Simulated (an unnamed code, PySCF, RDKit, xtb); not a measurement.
# C2H8NSc: which of the isomers drawn lies lowest?

Which of a sample of isomers of C2H8NSc is the most stable in the gas at 298.15 K, and what are its properties? The sample is small against all isomers, and the most stable one of this formula need not be in it. One structure proposed beforehand is put among the starts (marked given), to see whether the search confirms or beats it.

Plan: many cheap relaxations first (GFN2-xTB), then density-functional screening, relaxation at PBE0-D4/def2-SVP, vibrations (at GFN2-xTB) and a final energy. The numbers are computed, not measured.

1 further run of the same task is left out (set aside as unsound or not needed).

**1. Drawing up candidates**

Isomers were drawn by moving bonds and hydrogen atoms under normal valences; this is a sample, not all of them. O–O, O–halogen and N–halogen bonds and N–N–N chains are not drawn. That gives 1 candidate.

| label | SMILES | spin |
| --- | --- | --- |
| c591 | [CH3][Sc]([CH3])[NH2] | singlet |

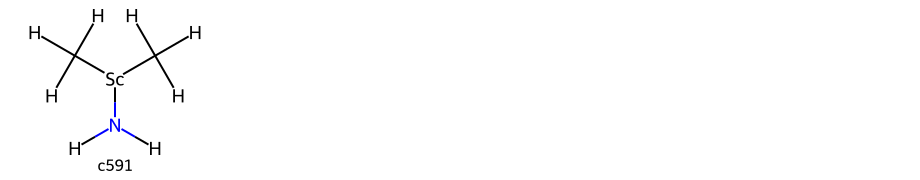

Structural formulas of the candidates.

Candidates are built by distance geometry, with a force field where one applies, in up to four conformers (letters a to d). 6 more come from a given structure, shaken or with two atoms exchanged.

**2. Cheap relaxation of all starts**

All 10 starts are relaxed the same way. One of them, c822 (given structure with two atoms exchanged), in full:

The input, start.xyz:

```xyz
12
c822
C     -0.855230     1.931570    -1.003910
C      0.000160     0.002610    -0.008880
N     -0.860930    -1.665550    -0.785860
Sc     1.549350    -0.589140     1.629990
H     -0.138150     2.747270    -1.190610
H     -1.667490     2.413120    -0.431320
H     -1.305750     1.726430    -1.991350
H      1.083750    -1.100810     2.491810
H      2.299140    -1.313880     1.264290
H      2.144090     0.220710     2.079730
H     -1.577620    -1.732710    -1.510410
H     -0.671310    -2.639620    -0.543490
```

Run with:

```console
$ xtb start.xyz --gfn 2 --opt --uhf 2
```

Output, cut to the lines that bear on the results:

```text
* xtb version 6.7.1
[...]
          :  # basis functions                  30          :
[...]
          :  # electrons                        24          :
[...]
          :  Hamiltonian                  GFN2-xTB          :
[...]
          :  net charge                          0          :
          :  unpaired electrons                  2          :
[...]
   *** convergence criteria satisfied after 45 iterations ***
[...]
   *** GEOMETRY OPTIMIZATION CONVERGED AFTER 52 ITERATIONS ***
[...]
   *** convergence criteria satisfied after 3 iterations ***
[...]
         ::                     SUMMARY                     ::
         :::::::::::::::::::::::::::::::::::::::::::::::::::::
         :: total energy             -12.265432473787 Eh    ::
         :: gradient norm              0.000551347681 Eh/a0 ::
         :: HOMO-LUMO gap              1.451801997257 eV    ::
         ::.................................................::
         :: SCC energy               -12.395193566245 Eh    ::
         :: -> isotropic ES            0.034301068889 Eh    ::
         :: -> anisotropic ES          0.008575602028 Eh    ::
         :: -> anisotropic XC         -0.006271897424 Eh    ::
         :: -> dispersion             -0.007705283088 Eh    ::
         :: repulsion energy           0.129761092457 Eh    ::
         :: add. restraining           0.000000000000 Eh    ::
         :: total charge              -0.000000000001 e     ::
         :::::::::::::::::::::::::::::::::::::::::::::::::::::
[...]
        13        1.0000           -0.3187135              -8.6726 (HOMO)
        14                         -0.2653608              -7.2208 (LUMO)
[...]
          | TOTAL ENERGY              -12.265432473787 Eh   |
          | GRADIENT NORM               0.000551347681 Eh/α |
          | HOMO-LUMO GAP               1.451801997257 eV   |
           -------------------------------------------------
[...]
```

**3. What the search left**

10 of the 10 relaxations converged; 6 ended on a minimum already found. 4 distinct structures remain:

| label | start | SMILES after | spin | energy (kcal/mol) |
| --- | --- | --- | --- | --- |
| c735 | altered | [CH3][C]([NH2])[ScH3] ‡ | singlet | 0.0 |
| c822 | altered | [CH3][C]([NH2])[ScH3] ‡ | triplet | 60.4 |
| c591d | drawn | [CH3][Sc]([CH3])[NH2] | singlet | 89.4 |
| c161 | altered | [CH2][Sc]([CH3])[NH3] ‡ | triplet | 160.7 |

‡ marks the bonded skeleton alone, with all bonds drawn single: no Lewis structure was assigned that passes a check against the bond lengths.

GFN2-xTB has no spin polarisation, so it can't rank spin states and is rough for open shells.

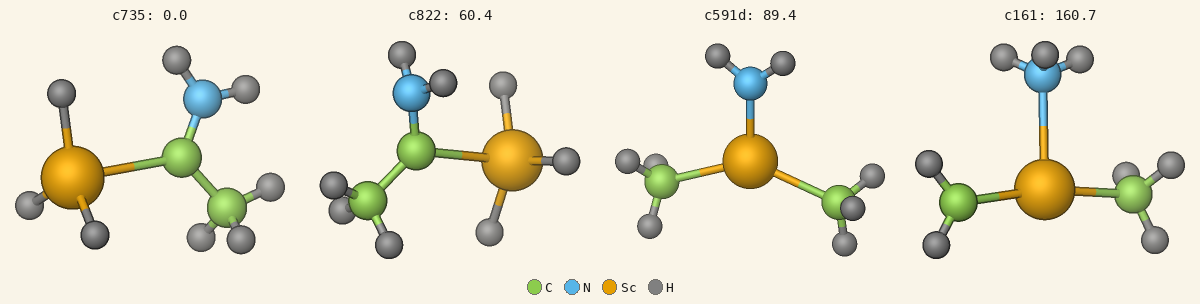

The 4 lowest minima that did not fall apart, with their GFN2-xTB energies in kcal/mol.

**4. Screening with a density functional**

A choice of the minima (the low ones first, few conformers of a pattern, up to a cap) and the lowest that fell apart get a single point at r2SCAN-D4/def2-SVP on the tight-binding geometry, and one at HF/STO-3G for comparison. The lowest singlets are also tried as triplets at the same geometry (label ending in t). The first, c591d:

The input, input.yaml:

```yaml
crystal:
  periodic: [false, false, false]
  atoms:
    - {symbol: C, position_ang: [1.573406, -0.911947, 0.943980]}
    - {symbol: C, position_ang: [-2.645573, 0.011182, 0.273480]}
    - {symbol: "N", position_ang: [-0.011714, 2.300627, 1.113280]}
    - {symbol: Sc, position_ang: [-0.384632, 0.338433, 0.740171]}
    - {symbol: H, position_ang: [2.471326, -0.330688, 0.667681]}
    - {symbol: H, position_ang: [1.641004, -1.831514, 0.341648]}
    - {symbol: H, position_ang: [1.778352, -1.248269, 1.976227]}
    - {symbol: H, position_ang: [-3.301796, 0.381638, 1.081851]}
    - {symbol: H, position_ang: [-2.978729, -1.023735, 0.100830]}
    - {symbol: H, position_ang: [-2.986703, 0.564697, -0.619999]}
    - {symbol: H, position_ang: [0.883075, 2.741774, 1.333831]}
    - {symbol: H, position_ang: [-0.668210, 3.083371, 1.095784]}
basis:
  gaussian: {orbitals: def2-SVP}
hamiltonian: {xc: {name: r2SCAN}, dispersion: d4}
scf: {lower_state_search: "off"}
output: {orbitals: {seedname: orbitals}}
```

Run with:

```console
$ dft run input.yaml --threads 2 --pin off --max-ram 5220MiB --events-out events.jsonl --progress --plain --runs-dir runs
```

Output, cut to the lines that bear on the results:

```text
Warning: RAYON_NUM_THREADS=2 ignored (pool sized by the plan → 2); use --threads N
Functional definition: r2SCAN
  name "r2SCAN"
[...]
1334 factors; their error is unknown
[...]
mean field -24386.09487854 eV, -896.1724572977 hartree, gradient 5.3e-6 eV, S^2 0.000000; 0 other end points of the search recorded, 0 dependent functions left out
reference -24386.09489920 eV, -896.1724580567 hartree; 24, 24 occupied and 89, 89 virtual orbitals, 1334 factors
Total energy: -24386.14060264 eV, -896.1741376272 hartree
Checks for a lower state left out: stability, starts, cluster_reference, orbital_swaps, neighbouring_geometries, increment
```

Run time: 1.5 s. Hardware: 2 threads of Intel Xeon Platinum 8488C (Sapphire Rapids), shared host; peak memory 0.16 GiB.

Relative energies in kcal/mol, each column from its lowest structure that stays in one piece:

| label | SMILES | spin | GFN2-xTB | HF/STO-3G | r2SCAN-D4/def2-SVP |
| --- | --- | --- | --- | --- | --- |
| c591d | [CH3][Sc]([CH3])[NH2] | singlet | 89.4 | 0.0 | 0.0 |
| c591dt | [CH3][Sc]([CH3])[NH2] | triplet | – | – | 60.5 |
| c161 | [CH2][Sc]([CH3])[NH3] ‡ | triplet | 160.7 | 72.6 | 63.2 |
| c735 | [CH3][C]([NH2])[ScH3] ‡ | singlet | 0.0 | 70.7 | 68.9 |
| c822 | [CH3][C]([NH2])[ScH3] ‡ | triplet | 60.4 | 114.7 | 116.6 |

‡ marks the bonded skeleton alone, with all bonds drawn single: no Lewis structure was assigned that passes a check against the bond lengths.

**5. Third filter: density-functional geometries**

3 candidates are relaxed at PBE0-D4/def2-SVP (chosen among the lowest in one piece, with other spins of them). The first, c591d:

The input, input.yaml:

```yaml
basis:
  gaussian: {orbitals: def2-SVP}
crystal:
  periodic: [false, false, false]
  atoms:
    - symbol: C
      position_ang: [1.573406, -0.911947, 0.943980]
    - symbol: C
      position_ang: [-2.645573, 0.011182, 0.273480]
    - symbol: N
      position_ang: [-0.011714, 2.300627, 1.113280]
    - symbol: Sc
      position_ang: [-0.384632, 0.338433, 0.740171]
    - symbol: H
      position_ang: [2.471326, -0.330688, 0.667681]
    - symbol: H
      position_ang: [1.641004, -1.831514, 0.341648]
    - symbol: H
      position_ang: [1.778352, -1.248269, 1.976227]
    - symbol: H
      position_ang: [-3.301796, 0.381638, 1.081851]
    - symbol: H
      position_ang: [-2.978729, -1.023735, 0.100830]
    - symbol: H
      position_ang: [-2.986703, 0.564697, -0.619999]
    - symbol: H
      position_ang: [0.883075, 2.741774, 1.333831]
    - symbol: H
      position_ang: [-0.668210, 3.083371, 1.095784]
scf: {lower_state_search: "off"}
relax: {f_tol: 0.006}
hamiltonian: {xc: pbe0, dispersion: d4}
```

Run with:

```console
$ dft run input.yaml --threads 2 --pin off --max-ram 5220MiB --events-out events.jsonl --progress --plain --runs-dir runs
```

Output:

```text
Warning: RAYON_NUM_THREADS=2 ignored (pool sized by the plan → 2); use --threads N
The last accepted step is kept in runs//last_step.txt (removed where the run ends without a failure and the disk answers)
Functional definition: PBE0
  name "PBE0"
  parameter a = 0.25
  parameter kappa = 0.804
  parameter beta = 0.06672455060314922
  exchange = (1 - a)*pbe_x(kappa = kappa, mu = beta*pi^2/3) + a*exact_x
  correlation = pbe_c(beta = beta)
these checks for a lower state are left out or cut short: stability, starts, cluster_reference, orbital_swaps, neighbouring_geometries, increment
1317 factors; integrals over basis functions are off by at most 3.7e-4 eV
mean field evaluation 1: about -24361.2196 eV, gradient 8.6e1 eV
mean field evaluation 2: about -24183.5252 eV, gradient 2.9e2 eV
mean field evaluation 4: about -24378.4245 eV, gradient 1.8e1 eV
mean field evaluation 8: about -24379.4566 eV, gradient 1.1e-1 eV
mean field evaluation 16: about -24379.4725 eV, gradient 4.7e-5 eV
mean field -24379.47254770 eV, -895.9290911280 hartree, gradient 3.7e-6 eV, S^2 0.000000; 0 other end points of the search recorded, 0 dependent functions left out
the calculation of the forces begins
reference -24379.47259918 eV, -895.9290930198 hartree; 24, 24 occupied and 89, 89 virtual orbitals, 1317 factors
relax step   1: F+E_penalty+E_count = -24379.61948981 eV  Δ(F+E_penalty+E_count) = +0.000e0 eV  max|allowed force component| = 1.521e0 eV/Å  Δτ_max = 0.0000 Å  (17 SCF iters, accepted)
these checks for a lower state are left out or cut short: stability, starts, cluster_reference, orbital_swaps, neighbouring_geometries, increment
1317 factors; integrals over basis functions are off by at most 3.6e-4 eV
mean field -24379.79013592 eV, -895.9407622799 hartree, gradient 2.0e-6 eV, S^2 0.000000; 0 other end points of the search recorded, 0 dependent functions left out
the calculation of the forces begins
reference -24379.79018116 eV, -895.9407639424 hartree; 24, 24 occupied and 89, 89 virtual orbitals, 1317 factors
relax step   2: F+E_penalty+E_count = -24379.94400291 eV  Δ(F+E_penalty+E_count) = -3.245e-1 eV  max|allowed force component| = 3.791e-1 eV/Å  Δτ_max = 0.1941 Å  (20 SCF iters, accepted)
these checks for a lower state are left out or cut short: stability, starts, cluster_reference, orbital_swaps, neighbouring_geometries, increment
1317 factors; integrals over basis functions are off by at most 3.6e-4 eV
mean field evaluation 32: about -24379.8276 eV, gradient 2.5e-4 eV
mean field -24379.82760852 eV, -895.9421393724 hartree, gradient 1.4e-6 eV, S^2 0.000000; 0 other end points of the search recorded, 0 dependent functions left out
the calculation of the forces begins
reference -24379.82765291 eV, -895.9421410036 hartree; 24, 24 occupied and 89, 89 virtual orbitals, 1317 factors
relax step   3: F+E_penalty+E_count = -24379.98263665 eV  Δ(F+E_penalty+E_count) = -3.863e-2 eV  max|allowed force component| = 3.516e-1 eV/Å  Δτ_max = 0.1742 Å  (20 SCF iters, accepted)
[... from here on, the SCF cycles and remarks between the steps are left out ...]
relax step   4: F+E_penalty+E_count = -24379.99006257 eV  Δ(F+E_penalty+E_count) = -7.426e-3 eV  max|allowed force component| = 4.323e-1 eV/Å  Δτ_max = 0.1914 Å  (20 SCF iters, accepted)
relax step   5: F+E_penalty+E_count = -24379.97370686 eV  Δ(F+E_penalty+E_count) = +1.636e-2 eV  max|allowed force component| = 9.834e-1 eV/Å  Δτ_max = 0.1291 Å  (21 SCF iters, rejected (line search))
relax step   6: F+E_penalty+E_count = -24380.00487669 eV  Δ(F+E_penalty+E_count) = -1.481e-2 eV  max|allowed force component| = 4.164e-1 eV/Å  Δτ_max = 0.0645 Å  (21 SCF iters, accepted)
relax step   7: F+E_penalty+E_count = -24380.01149853 eV  Δ(F+E_penalty+E_count) = -6.622e-3 eV  max|allowed force component| = 3.273e-2 eV/Å  Δτ_max = 0.0363 Å  (21 SCF iters, accepted)
relax step   8: F+E_penalty+E_count = -24380.01165724 eV  Δ(F+E_penalty+E_count) = -1.587e-4 eV  max|allowed force component| = 1.024e-2 eV/Å  Δτ_max = 0.0168 Å  (21 SCF iters, accepted)
relax step   9: F+E_penalty+E_count = -24380.01167053 eV  Δ(F+E_penalty+E_count) = -1.329e-5 eV  max|allowed force component| = 2.457e-2 eV/Å  Δτ_max = 0.0167 Å  (22 SCF iters, accepted)
relax step  10: F+E_penalty+E_count = -24380.01171785 eV  Δ(F+E_penalty+E_count) = -4.732e-5 eV  max|allowed force component| = 1.008e-2 eV/Å  Δτ_max = 0.0059 Å  (16 SCF iters, accepted)
relax step  11: F+E_penalty+E_count = -24380.01175947 eV  Δ(F+E_penalty+E_count) = -4.162e-5 eV  max|allowed force component| = 1.114e-3 eV/Å  Δτ_max = 0.0078 Å  (15 SCF iters, accepted)
relax step  12: F+E_penalty+E_count = -24380.01178211 eV  Δ(F+E_penalty+E_count) = -2.264e-5 eV  max|allowed force component| = 7.180e-3 eV/Å  Δτ_max = 0.0116 Å  (15 SCF iters, accepted)
relax step  13: F+E_penalty+E_count = -24380.01180702 eV  Δ(F+E_penalty+E_count) = -2.491e-5 eV  max|allowed force component| = 1.937e-2 eV/Å  Δτ_max = 0.0296 Å  (21 SCF iters, accepted)
relax step  14: F+E_penalty+E_count = -24380.01182510 eV  Δ(F+E_penalty+E_count) = -1.808e-5 eV  max|allowed force component| = 1.415e-2 eV/Å  Δτ_max = 0.0017 Å  (14 SCF iters, accepted)
relax step  15: F+E_penalty+E_count = -24380.01186169 eV  Δ(F+E_penalty+E_count) = -3.660e-5 eV  max|allowed force component| = 7.878e-4 eV/Å  Δτ_max = 0.0070 Å  (15 SCF iters, accepted)
relax step  16: F+E_penalty+E_count = -24380.01190920 eV  Δ(F+E_penalty+E_count) = -4.751e-5 eV  max|allowed force component| = 8.212e-3 eV/Å  Δτ_max = 0.0260 Å  (20 SCF iters, accepted)
relax step  17: F+E_penalty+E_count = -24380.01171516 eV  Δ(F+E_penalty+E_count) = +1.940e-4 eV  max|allowed force component| = 8.306e-2 eV/Å  Δτ_max = 0.0648 Å  (20 SCF iters, rejected (line search))
relax step  18: F+E_penalty+E_count = -24380.01194791 eV  Δ(F+E_penalty+E_count) = -3.871e-5 eV  max|allowed force component| = 1.160e-2 eV/Å  Δτ_max = 0.0224 Å  (20 SCF iters, accepted)
relax step  19: F+E_penalty+E_count = -24380.01190892 eV  Δ(F+E_penalty+E_count) = +3.899e-5 eV  max|allowed force component| = 4.203e-2 eV/Å  Δτ_max = 0.0386 Å  (21 SCF iters, rejected (line search))
relax step  20: F+E_penalty+E_count = -24380.01198130 eV  Δ(F+E_penalty+E_count) = -3.339e-5 eV  max|allowed force component| = 1.014e-2 eV/Å  Δτ_max = 0.0191 Å  (13 SCF iters, accepted)
relax step  21: F+E_penalty+E_count = -24380.01183659 eV  Δ(F+E_penalty+E_count) = +1.447e-4 eV  max|allowed force component| = 3.295e-2 eV/Å  Δτ_max = 0.0487 Å  (20 SCF iters, rejected (line search))
relax step  22: F+E_penalty+E_count = -24380.01201620 eV  Δ(F+E_penalty+E_count) = -3.490e-5 eV  max|allowed force component| = 1.937e-2 eV/Å  Δτ_max = 0.0237 Å  (21 SCF iters, accepted)
relax step  23: F+E_penalty+E_count = -24380.01205097 eV  Δ(F+E_penalty+E_count) = -3.476e-5 eV  max|allowed force component| = 1.247e-2 eV/Å  Δτ_max = 0.0244 Å  (21 SCF iters, accepted)
relax step  24: F+E_penalty+E_count = -24380.01204940 eV  Δ(F+E_penalty+E_count) = +1.565e-6 eV  max|allowed force component| = 3.475e-2 eV/Å  Δτ_max = 0.0335 Å  (21 SCF iters, rejected (line search))
relax step  25: F+E_penalty+E_count = -24380.01207914 eV  Δ(F+E_penalty+E_count) = -2.818e-5 eV  max|allowed force component| = 1.060e-2 eV/Å  Δτ_max = 0.0166 Å  (15 SCF iters, accepted)
relax step  26: F+E_penalty+E_count = -24380.01210233 eV  Δ(F+E_penalty+E_count) = -2.319e-5 eV  max|allowed force component| = 5.084e-3 eV/Å  Δτ_max = 0.0186 Å  (14 SCF iters, accepted)
relax step  27: F+E_penalty+E_count = -24380.01212087 eV  Δ(F+E_penalty+E_count) = -1.854e-5 eV  max|allowed force component| = 1.383e-2 eV/Å  Δτ_max = 0.0273 Å  (21 SCF iters, accepted)
relax step  28: F+E_penalty+E_count = -24380.01213792 eV  Δ(F+E_penalty+E_count) = -1.705e-5 eV  max|allowed force component| = 1.615e-2 eV/Å  Δτ_max = 0.0215 Å  (21 SCF iters, accepted)
relax step  29: F+E_penalty+E_count = -24380.01215226 eV  Δ(F+E_penalty+E_count) = -1.434e-5 eV  max|allowed force component| = 1.284e-2 eV/Å  Δτ_max = 0.0098 Å  (14 SCF iters, accepted)
relax step  30: F+E_penalty+E_count = -24380.01216245 eV  Δ(F+E_penalty+E_count) = -1.020e-5 eV  max|allowed force component| = 6.498e-3 eV/Å  Δτ_max = 0.0116 Å  (13 SCF iters, accepted)
relax step  31: F+E_penalty+E_count = -24380.01216884 eV  Δ(F+E_penalty+E_count) = -6.389e-6 eV  max|allowed force component| = 9.057e-3 eV/Å  Δτ_max = 0.0152 Å  (14 SCF iters, accepted)
relax step  32: F+E_penalty+E_count = -24380.01217584 eV  Δ(F+E_penalty+E_count) = -7.002e-6 eV  max|allowed force component| = 1.200e-2 eV/Å  Δτ_max = 0.0161 Å  (15 SCF iters, accepted)
these checks for a lower state are left out or cut short: stability, starts, cluster_reference, orbital_swaps, neighbouring_geometries, increment
1317 factors; integrals over basis functions are off by at most 3.5e-4 eV
mean field -24379.85787980 eV, -895.9432518214 hartree, gradient 2.8e-6 eV, S^2 0.000000; 0 other end points of the search recorded, 0 dependent functions left out
the calculation of the forces begins
reference -24379.85792377 eV, -895.9432534373 hartree; 24, 24 occupied and 89, 89 virtual orbitals, 1317 factors
relax step  33: F+E_penalty+E_count = -24380.01218298 eV  Δ(F+E_penalty+E_count) = -7.135e-6 eV  max|allowed force component| = 4.661e-3 eV/Å  Δτ_max = 0.0019 Å  (13 SCF iters, accepted)
Total energy: -24380.01222695 eV, -895.9489239746 hartree
Atom 0 at     1.292007    -0.887329     0.892422 Å, force     0.001000    -0.004463     0.000006 eV/Å
Atom 1 at    -2.366604    -0.074274     0.259419 Å, force     0.000765     0.001420    -0.001238 eV/Å
Atom 2 at     0.004995     2.457308     1.214332 Å, force     0.000722     0.000136     0.000977 eV/Å
Atom 3 at    -0.342384     0.576174     0.806876 Å, force     0.000245     0.001278    -0.000215 eV/Å
Atom 4 at     2.146336    -0.604094     0.247418 Å, force    -0.001625    -0.000733     0.001295 eV/Å
Atom 5 at     0.968508    -1.896143     0.573258 Å, force     0.001892     0.004661     0.001983 eV/Å
Atom 6 at     1.704282    -0.992882     1.915002 Å, force    -0.001355     0.000226    -0.003408 eV/Å
Atom 7 at    -3.118694     0.196228     1.025619 Å, force    -0.001099     0.000242     0.001258 eV/Å
Atom 8 at    -2.431347    -1.169442     0.117653 Å, force    -0.000154    -0.002377    -0.000194 eV/Å
Atom 9 at    -2.712582     0.390714    -0.684323 Å, force     0.000239     0.000221     0.000267 eV/Å
Atom 10 at     0.902778     2.864689     1.473988 Å, force    -0.000703    -0.000390    -0.000146 eV/Å
Atom 11 at    -0.677489     3.214618     1.207100 Å, force     0.000072    -0.000221    -0.000586 eV/Å
Dipole moment:     0.067104     0.364728     0.080505 e Å
Checks for a lower state left out: stability, starts, cluster_reference, orbital_swaps, neighbouring_geometries, increment
```

It took 72 s on 2 threads of Intel Xeon Platinum 8488C (Sapphire Rapids), shared host; peak memory 0.24 GiB.

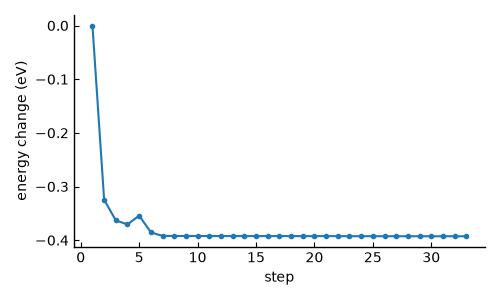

Energy along the run, all evaluated steps.

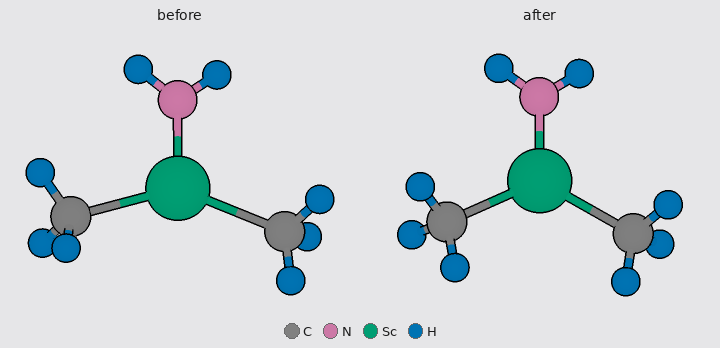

Before and after, at one scale.

After the run. Bond lengths: C1–Sc4 2.196 Å, C2–Sc4 2.196 Å, N3–Sc4 1.956 Å, C1–H5 1.107 Å, C1–H6 1.106 Å, C1–H7 1.108 Å, C2–H8 1.107 Å, C2–H9 1.106 Å, C2–H10 1.108 Å, N3–H11 1.020 Å, N3–H12 1.019 Å. Some angles: C1–Sc4–C2 119.9°, C1–Sc4–N3 120.1°, C2–Sc4–N3 120.0°, Sc4–C1–H5 112.4°, Sc4–C1–H6 112.3°, Sc4–C1–H7 112.1°, Sc4–C2–H8 112.4°, Sc4–C2–H9 112.3°, Sc4–C2–H10 112.1°, Sc4–N3–H11 126.4°.

[end of part 1 of 3]
